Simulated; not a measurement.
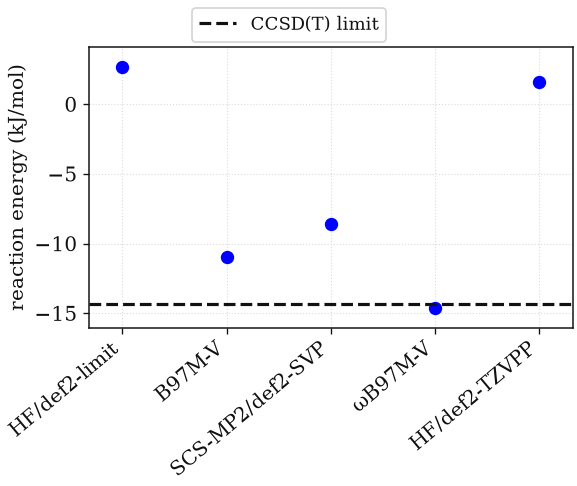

Electronic reaction energy of CH₇BOSi (BO[SiH2]C) + C₃H₉N (CC(C)N) → C₃H₁₀BN (BNC(C)C) + CH₆OSi (C[SiH2]O) (SMILES in brackets) at several levels (functionals in def2-TZVPP unless a basis is named), isolated molecules at PBE0-D4 triple-zeta geometries, minima by their frequencies, no zero-point or thermal terms. The line is frozen-core CCSD(T) at the basis limit (MP2 extrapolated from triple and quadruple zeta, plus CCSD(T) less MP2 in a smaller set). The distance of SCS-MP2/def2-SVP to the limit includes basis error.

What do zero-point energy and temperature add?

Answer. Zero-point change 0.1 kJ/mol; at 298.15 K and 1 bar the CCSD(T) limit plus thermal terms gives an enthalpy of reaction of −14.5 and a free energy of −13.1 kJ/mol (harmonic PBE0-D4 modes, ideal gas).

Give the values.

Answer.
```
           level  kJ/mol  less CCSD(T) limit
   HF/def2-limit     2.7                17.0
          B97M-V   −11.0                 3.3
SCS-MP2/def2-SVP    −8.6                 5.7
         ωB97M-V   −14.6                −0.3
   HF/def2-TZVPP     1.6                15.9
   CCSD(T) limit   −14.3                 0.0
```

Known limits of this run: one conformer of each flexible molecule.
